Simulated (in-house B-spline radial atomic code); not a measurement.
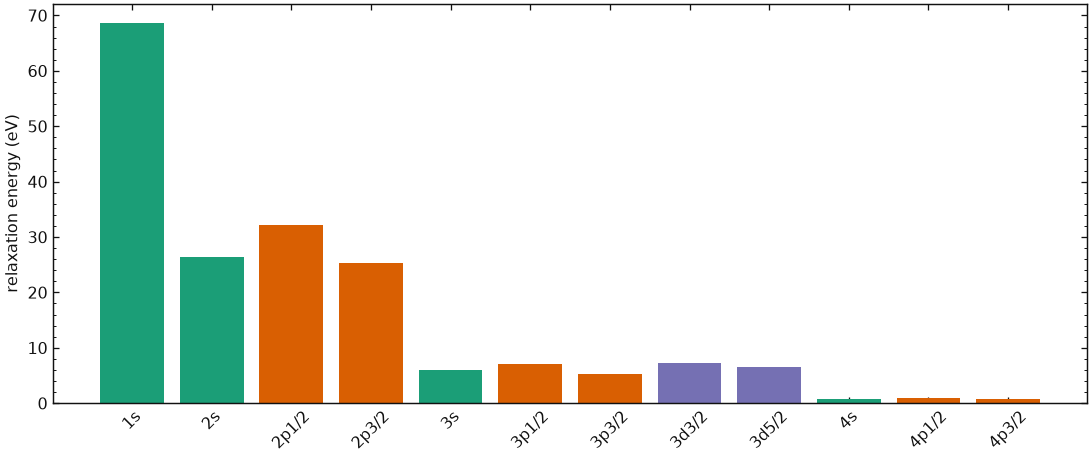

The californium ion Cf⁶²⁺ in the configuration [Kr]. Theory: Dirac-Hartree-Fock, average of configuration, Fermi nucleus, basis-set limit (computed with an in-house B-spline radial code). One electron is taken from each of the shells shown in turn, and the ion is relaxed; bars are coloured by l. The plot shows the relaxation energy, Koopmans' value −ε less the difference of self-consistent energies.

> Which hole relaxes most, and what are the binding energies?

Among the shells shown the largest bar is that of 1s. 1s: −ε = 139.7 keV, relaxed 139.7 keV, relaxation 68.7 eV; 2s: −ε = 29.95 keV, relaxed 29.92 keV, relaxation 26.3 eV; 2p1/2: −ε = 29.05 keV, relaxed 29.02 keV, relaxation 32.1 eV; 2p3/2: −ε = 23.77 keV, relaxed 23.75 keV, relaxation 25.3 eV; 3s: −ε = 10.41 keV, relaxed 10.40 keV, relaxation 5.98 eV; 3p1/2: −ε = 10.01 keV, relaxed 10.01 keV, relaxation 7.03 eV; 3p3/2: −ε = 8719 eV, relaxed 8714 eV, relaxation 5.27 eV; 3d3/2: −ε = 8120 eV, relaxed 8113 eV, relaxation 7.26 eV.

Cost: 13 timed runs behind this needed 0.37 to 0.62 s of wall time each (median 0.37 s), on one thread (processor not recorded).
